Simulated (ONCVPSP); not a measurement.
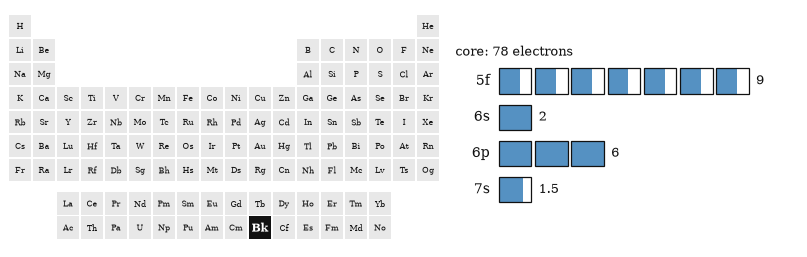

Fig. 1: Left, the place of berkelium in the periodic table; right, the valence shells of the reference configuration: a box for each of the 2l + 1 orbitals, shaded by the share of the shell that is filled, with the electron count at the right. The shells are those of the unaltered input.

# Bk: pseudopotential generation

System: berkelium (Bk, Z = 97), core [Xe] 4f14 5d10, reference valence 5f9 6s2 6p6 7s1.5 (an ion of charge +0.5), valence charge 19. (This line and the method describe the unaltered input from which the odd one was made.)
Method: ONCV potential, LDA (Perdew-Zunger), scalar-relativistic, made with ONCVPSP 4.0.1.

**Outcome**

- outcome: generated, with a ghost state
- ghost flags of the generator: 2 GHOST(-), 2 GHOST(+)
- largest excitation error printed: 13 meV
- hardware: 1 CPU thread, shared host
- wall time: 5.7 s

**What is odd here**

The input is odd on purpose: qcut of l = 2 set to 0.30. The program ran to the end. The all-electron atom is untouched: its total energy equals that from the unaltered input (−32061.7213 Ha). The pseudo-atom's energy and ghost flags in the reference configuration are also those from the unaltered input, so the oddity leaves no trace there. The unaltered input has a GHOST(-) flag too. The potential has a bound ghost state, so it can't be used as it stands. Warnings of the program, in the generation or the tests: wellstate: moderately localized bound state found for n= 6 l= 2; wellstate: negative energy specified for n= 7 l= 1.

**Input**
```
# ATOM AND REFERENCE CONFIGURATION
# atsym  z   nc   nv     iexc    psfile
  Bk 97.00   13    4        3      upf
#
#   n    l    f
    1    0    2.00
    2    0    2.00
    2    1    6.00
    3    0    2.00
    3    1    6.00
    3    2   10.00
    4    0    2.00
    4    1    6.00
    4    2   10.00
    4    3   14.00
    5    0    2.00
    5    1    6.00
    5    2   10.00
    5    3    9.00
    6    0    2.00
    6    1    6.00
    7    0    1.50
#
# PSEUDOPOTENTIAL AND OPTIMIZATION
# lmax
    3
#
#   l,   rc,      ep,       ncon, nbas, qcut
    0    2.55    0.00    4    7    3.70
    1    2.20    0.00    4    8    4.90
    2    2.60    0.34    3    8    0.30
    3    1.20    0.00    4    8   13.00
#
# LOCAL POTENTIAL
# lloc, lpopt,  rc(5),   dvloc0
    4    5    1.15    0.00
#
# VANDERBILT-KLEINMAN-BYLANDER PROJECTORs
# l, nproj, debl
    0    2    3.30
    1    2    0.40
    2    1    3.00
    3    2    2.80
#
# MODEL CORE CHARGE
# icmod, fcfact, rcfact
    3    5.75    1.60
#
# LOG DERIVATIVE ANALYSIS
# epsh1, epsh2, depsh
   -4.00    5.00    0.02
#
# OUTPUT GRID
# rlmax, drl
    6.00    0.01
#
# TEST CONFIGURATIONS
# ncnf
    4
# nvcnf
#   n    l    f
    4
    5    3    9.00
    6    0    2.00
    6    1    6.00
    7    0    2.00
#
    4
    5    3    9.00
    6    0    2.00
    6    1    6.00
    7    0    1.00
#
    4
    5    3    9.00
    6    0    2.00
    6    1    6.00
    7    0    0.00
#
    5
    5    3    9.00
    6    0    2.00
    6    1    6.00
    7    0    1.00
    6    2    1.00
#
```

Run as:
```bash
oncvpsp.x < Bk.dat > Bk.out
```

**The program's output (extracts)**
```
ONCVPSP  (Optimized Norm-Conservinng Vanderbilt PSeudopotential)
scalar-relativistic version 4.0.1

#   n    l    f        energy (Ha)
    1    0    2.00    -4.8611437E+03
    2    0    2.00    -9.2789569E+02
    2    1    6.00    -7.5474803E+02
    3    0    2.00    -2.3825836E+02
    3    1    6.00    -1.9084942E+02
    3    2   10.00    -1.5327829E+02
    4    0    2.00    -6.2588699E+01
    4    1    6.00    -4.7152277E+01
    4    2   10.00    -3.2867931E+01
    4    3   14.00    -1.8137234E+01
    5    0    2.00    -1.4297643E+01
    5    1    6.00    -9.3883269E+00
    5    2   10.00    -4.5773601E+00
    5    3    9.00    -2.5320093E-01
    6    0    2.00    -2.1276674E+00
    6    1    6.00    -9.9600135E-01
    7    0    1.50    -2.4866843E-01

Reference configufation results
  iterations    29
  all-electron total energy (Ha)   -3.20617213D+04

Begin loop to  construct optimized pseudo wave functions
and semi-local pseudopoentials for all angular momenta

Calculating optimized projector #   1

 for l=   0

    Fraction of norm inside rc  0.989500
    Optimizing pswf for qcut=   3.69 a_B^-1,  ecut=   6.82 Ha
    Residual kinetic energy error=  3.42D-05 Ha

    Energy error per electron        Cutoff
         Ha          eV             Ha
         0.01000     0.27211        3.10
         0.00100     0.02721        4.03
         0.00010     0.00272        5.35
         0.00001     0.00027       17.01

Calculating optimized projector #   2

 for l=   0

    Fraction of norm inside rc  0.154419
    Optimizing pswf for qcut=   3.69 a_B^-1,  ecut=   6.82 Ha
    Residual kinetic energy error=  3.51D-04 Ha

    Energy error per electron        Cutoff
         Ha          eV             Ha
         0.01000     0.27211        2.44
         0.00100     0.02721        4.19
         0.00010     0.00272       13.95
         0.00001     0.00027       25.64

WARNING wellstate: negative energy specified for n= 7 l=  1
WARNING scattering state with energy  0.25000000
WARNING will be used for the first projector

   Wellstate for l =  1  n =  7
     eigenvalue =   0.2500
     asymptotic potential =   0.7500
     half-point radius =  3.8188

Calculating optimized projector #   1

 for l=   1

    Fraction of norm inside rc  0.831830
    Optimizing pswf for qcut=   4.91 a_B^-1,  ecut=  12.04 Ha
    Residual kinetic energy error=  8.53D-05 Ha

    Energy error per electron        Cutoff
         Ha          eV             Ha
         0.01000     0.27211        4.20
         0.00100     0.02721        8.33
         0.00010     0.00272       11.96
         0.00001     0.00027       39.09

Calculating optimized projector #   2

 for l=   1

    Fraction of norm inside rc  0.125264
    Optimizing pswf for qcut=   4.91 a_B^-1,  ecut=  12.04 Ha
    Residual kinetic energy error=  1.56D-04 Ha

    Energy error per electron        Cutoff
         Ha          eV             Ha
         0.01000     0.27211        4.03
         0.00100     0.02721        8.83
         0.00010     0.00272       13.14
         0.00001     0.00027       34.43

WARNING wellstate: moderately localized bound state found for n= 6 l=  2
WARNING scattering state with energy  0.05000000
WARNING will be used for the first projector

   Wellstate for l =  2  n =  7
     eigenvalue =   0.0500
     asymptotic potential =   0.5500
     half-point radius = 14.2617

Calculating optimized projector #   1

 for l=   2

    Fraction of norm inside rc  0.115560
    Optimizing pswf for qcut=   0.30 a_B^-1,  ecut=   0.05 Ha
    Residual kinetic energy error=  2.97D-01 Ha

    Energy error per electron        Cutoff
         Ha          eV             Ha
         0.01000     0.27211        3.01
         0.00100     0.02721        9.40
         0.00010     0.00272       36.66
         0.00001     0.00027       63.71

   Wellstate for l =  3  n =  7
     eigenvalue =   2.5468
     asymptotic potential =   3.0468
     half-point radius =  3.3452

Calculating optimized projector #   1

 for l=   3

    Fraction of norm inside rc  0.570191
    Optimizing pswf for qcut=  13.01 a_B^-1,  ecut=  84.59 Ha
    Residual kinetic energy error=  1.12D-05 Ha

    Energy error per electron        Cutoff
         Ha          eV             Ha
         0.01000     0.27211       56.81
         0.00100     0.02721       68.03
         0.00010     0.00272       76.73
         0.00001     0.00027       86.76

Calculating optimized projector #   2

 for l=   3

    Fraction of norm inside rc  0.058495
    Optimizing pswf for qcut=  13.01 a_B^-1,  ecut=  84.59 Ha
    Residual kinetic energy error=  9.32D-06 Ha

    Energy error per electron        Cutoff
         Ha          eV             Ha
         0.01000     0.27211       51.53
         0.00100     0.02721       65.35
         0.00010     0.00272       75.62
         0.00001     0.00027       84.34

Construct Vanderbilt / Kleinmman-Bylander projectors

B matrix Hermiticity error, ll=   0
   1   2    2.1451E-04

  Orthonormal projector coefficients  1.4322E+01  1.4410E+00

B matrix Hermiticity error, ll=   1
   1   2    1.5832E-04

  Orthonormal projector coefficients  1.0782E+01  1.0270E+00

B matrix Hermiticity error, ll=   3
   1   2   -5.3546E-04

  Orthonormal projector coefficients -5.8327E+00 -1.6860E+00

Model core correction analysis
  based on d2Exc/dn_idn_j

d2excae - all-electron derivatives

   -1.423205D-02   -1.408878D-02   -1.089204D-02   -2.568422D-03
   -1.408838D-02   -1.941901D-02   -1.571761D-02   -1.648543D-03
   -1.089130D-02   -1.571727D-02   -1.763983D-02   -4.329534D-03
   -2.567668D-03   -1.648467D-03   -4.328646D-03   -2.716163D-02

d2excps - pseudofunction derivatives with no core correction

   -2.624121D-02   -2.467778D-02   -1.570201D-02   -3.299435D-03
   -2.467758D-02   -2.774277D-02   -1.650741D-02   -2.538835D-03
   -1.570154D-02   -1.650710D-02   -1.890757D-02   -4.434335D-03
   -3.298716D-03   -2.538972D-03   -4.433450D-03   -2.725388D-02

rms 2nd derivative error    5.531595E-03

rmatch, rhocmatch    1.0099   12.1207

Teter function model core charge with specified parameters

d2excps - pseudofunction derivatives with core correction

   -1.401108D-02   -1.318229D-02   -9.987405D-03   -2.526120D-03
   -1.318217D-02   -1.368544D-02   -1.058037D-02   -1.496240D-03
   -9.986779D-03   -1.057987D-02   -1.402522D-02   -4.136764D-03
   -2.525344D-03   -1.496134D-03   -4.135853D-03   -2.713764D-02

rms 2nd derivative error    2.527060E-03

Pseudoatom total energy -113.358685

Diagnostic tests using Vanderbilt-Kleinman-Bylander pseudopotentials
  1 or more projectors used as specified by nproj input data

   l    rcore       rmatch      e in        delta e   norm test  slope test

   0   2.5525368   2.6300373  -2.1276674   0.0000011   1.0002180   1.0002023
   0   2.5525368   2.6300373  -0.2486684   0.0000005   1.0000196   1.0000151

   1   2.2111615   2.2782972  -0.9960013  -0.0000031   1.0000680   1.0000731
   1   2.2111615   2.2782972   0.2500000   0.0000110   1.0001395   1.0001395

   2   2.6143512   2.6937286   0.0500000  -0.0002531   1.0000034   1.0000034

   3   1.2012307   1.2377027  -0.2532009   0.0000128   1.0002229   1.0001397
   3   1.2012307   1.2377027   2.5467991  -0.0000979   1.0007465   1.0007465

 Testing for bound ghosts
   n   l    E NL Schr. Eq   E Basis Diag.   E Cutoff

       0                       -5.126038     29.46  WARNING - GHOST(-)
   1   0       -2.127666       -2.127626     29.46
   2   0       -0.248668       -0.242499     29.46

   2   1       -0.996004       -0.995995     62.08

       2                       -0.135922     37.89  WARNING - GHOST(-)

   4   3       -0.253188       -0.242136    269.08

 Testing for highly-localized positive-energy ghosts
       l    <radius>/rc     E Basis Diag.   E Cutoff

       1        0.225212       -0.266471     62.08  WARNING - GHOST(+)

       2        0.582504        0.760580     37.89  WARNING - GHOST(+)

Test configuration 0

   n   l     f        eae           eps        diff
   1   0  2.0000-4861.14372432
   2   0  2.0000 -927.89569026
   2   1  6.0000 -754.74802796
   3   0  2.0000 -238.25835814
   3   1  6.0000 -190.84941841
   3   2 10.0000 -153.27829257
   4   0  2.0000  -62.58869931
   4   1  6.0000  -47.15227701
   4   2 10.0000  -32.86793097
   4   3 14.0000  -18.13723380
   5   0  2.0000  -14.29764308
   5   1  6.0000   -9.38832686
   5   2 10.0000   -4.57736007
   5   3  9.0000   -0.25320093   -0.25318811    1.28D-05
   6   0  2.0000   -2.12766742   -2.12766630    1.12D-06
   6   1  6.0000   -0.99600135   -0.99600445   -3.10D-06
   7   0  1.5000   -0.24866843   -0.24866797    4.57D-07

    Total energies and differences
      AE_ref= -3.20617213D+04  AE_tst= -3.20617213D+04  dif=  0.00D+00
      PS_ref= -1.13358685D+02  PS_tst= -1.13358685D+02  dif=  8.38D-13
      PSP excitation error= -8.38D-13

Test configuration 1

   n   l     f        eae           eps        diff
   1   0  2.0000-4861.02769326
   2   0  2.0000 -927.78008572
   2   1  6.0000 -754.63241255
   3   0  2.0000 -238.14314246
   3   1  6.0000 -190.73420447
   3   2 10.0000 -153.16306544
   4   0  2.0000  -62.47341081
   4   1  6.0000  -47.03697552
   4   2 10.0000  -32.75263084
   4   3 14.0000  -18.02197749
   5   0  2.0000  -14.18228184
   5   1  6.0000   -9.27286535
   5   2 10.0000   -4.46169421
   5   3  9.0000   -0.13719131   -0.13708477    1.07D-04
   6   0  2.0000   -2.01079493   -2.01097876   -1.84D-04
   6   1  6.0000   -0.87924351   -0.87940285   -1.59D-04
   7   0  2.0000   -0.15224964   -0.15225077   -1.13D-06

    Total energies and differences
      AE_ref= -3.20617213D+04  AE_tst= -3.20618212D+04  dif= -9.99D-02
      PS_ref= -1.13358685D+02  PS_tst= -1.13458614D+02  dif= -9.99D-02
      PSP excitation error=  7.62D-05

Test configuration 2

   n   l     f        eae           eps        diff
   1   0  2.0000-4861.27026391
   2   0  2.0000 -928.02166995
   2   1  6.0000 -754.87401978
   3   0  2.0000 -238.38383880
   3   1  6.0000 -190.97489619
   3   2 10.0000 -153.40378726
   4   0  2.0000  -62.71426396
   4   1  6.0000  -47.27785620
   4   2 10.0000  -32.99350732
   4   3 14.0000  -18.26275489
   5   0  2.0000  -14.42327090
   5   1  6.0000   -9.51406956
   5   2 10.0000   -4.70333705
   5   3  9.0000   -0.37942572   -0.37955954   -1.34D-04
   6   0  2.0000   -2.25495721   -2.25480048    1.57D-04
   6   1  6.0000   -1.12285497   -1.12266595    1.89D-04
   7   0  1.0000   -0.35124806   -0.35125569   -7.63D-06

    Total energies and differences
      AE_ref= -3.20617213D+04  AE_tst= -3.20615717D+04  dif=  1.50D-01
      PS_ref= -1.13358685D+02  PS_tst= -1.13208918D+02  dif=  1.50D-01
      PSP excitation error= -1.18D-04

Test configuration 3

   n   l     f        eae           eps        diff
   1   0  2.0000-4861.54869942
   2   0  2.0000 -928.29855289
   2   1  6.0000 -755.15093196
   3   0  2.0000 -238.65936154
   3   1  6.0000 -191.25040977
   3   2 10.0000 -153.67934731
   4   0  2.0000  -62.98999605
   4   1  6.0000  -47.55362312
   4   2 10.0000  -33.26926397
   4   3 14.0000  -18.53836286
   5   0  2.0000  -14.69910664
   5   1  6.0000   -9.79018760
   5   2 10.0000   -4.98003198
   5   3  9.0000   -0.65629888   -0.65696804   -6.69D-04
   6   0  2.0000   -2.53466675   -2.53434145    3.25D-04
   6   1  6.0000   -1.40050393   -1.39986055    6.43D-04

    Total energies and differences
      AE_ref= -3.20617213D+04  AE_tst= -3.20611144D+04  dif=  6.07D-01
      PS_ref= -1.13358685D+02  PS_tst= -1.12751260D+02  dif=  6.07D-01
      PSP excitation error= -4.89D-04

Test configuration 4

psatom: WARNING lschvkbb convergence error n,l,iter=   3   2   2
ea(ii),et,emin,emax -2.512514E-01 -2.763765E-01 -2.763765E-01 -2.763765E-01
run_config: WARNING for fully non-local PS atom, stg. 2
 WARNING no output for configuration 5
```
